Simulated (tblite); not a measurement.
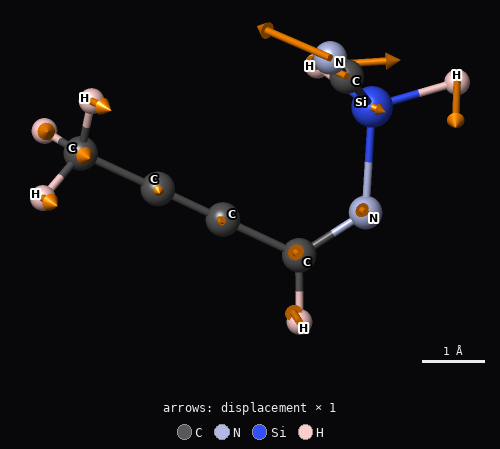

A relaxation of C$_{5}$H$_{6}$N$_{2}$Si. The starting structure is drawn; orange arrows show the displacements, at their true length. The two geometries are superimposed by the best rigid fit.

Style: ball-and-stick. Shown at a tilt.

The calculation used GFN2-xTB geometry optimisation, gas phase in tblite. 

What happened in the run?

Answer. An N atom moves most after the best rigid fit: 1.72 Å. Largest moves by element: N 1.72 Å, H 1.50 Å, C 0.99 Å, Si 0.25 Å. Some distances before and after: N–Si 1.747 → 1.713 Å, C–N 1.290 → 1.264 Å, C–H 1.108 → 1.090 Å, H–Si 1.478 → 1.461 Å. Bond angles that change, for instance: H–Si–H 106.3° → 116.7°, C–N–Si 124.2° → 133.9°, C–C–C 179.1° → 172.9°. Among other motions, groups turn about N–Si by about 55°. Over 154 geometry steps the energy falls by 0.273 eV. Cost: 0.82 s on 1 thread of Arm Neoverse V2 (shared host).
